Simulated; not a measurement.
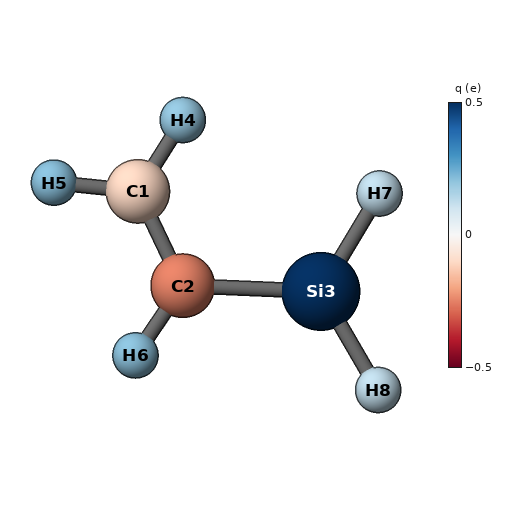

Atoms are coloured by their Mulliken charges. Charge +1, singlet. Computed geometry: PBE0-D4/def2-TZVP optimisation. No frequency run is at hand to confirm it as a minimum. Level of theory: RKS PBE0-D4/def2-TZVP.

Which atom carries the highest charge (most positive or least negative)?

Answer. Si3 (0.50 e).

And the lowest?

Answer. C2 (−0.25 e).

List the Mulliken charges.

```
atom  value (e)
  C1      −0.10
  C2      −0.25
 Si3       0.50
  H4       0.19
  H5       0.21
  H6       0.21
  H7       0.12
  H8       0.12
```

Mulliken values depend strongly on the basis set and can even reverse the polarity of a bond.

The PBE0-D4/def2-TZVP run behind this (8 atoms in its input) took 11 s of wall time on 2 threads of Arm Neoverse V2. The host was shared, and the program was a development build.
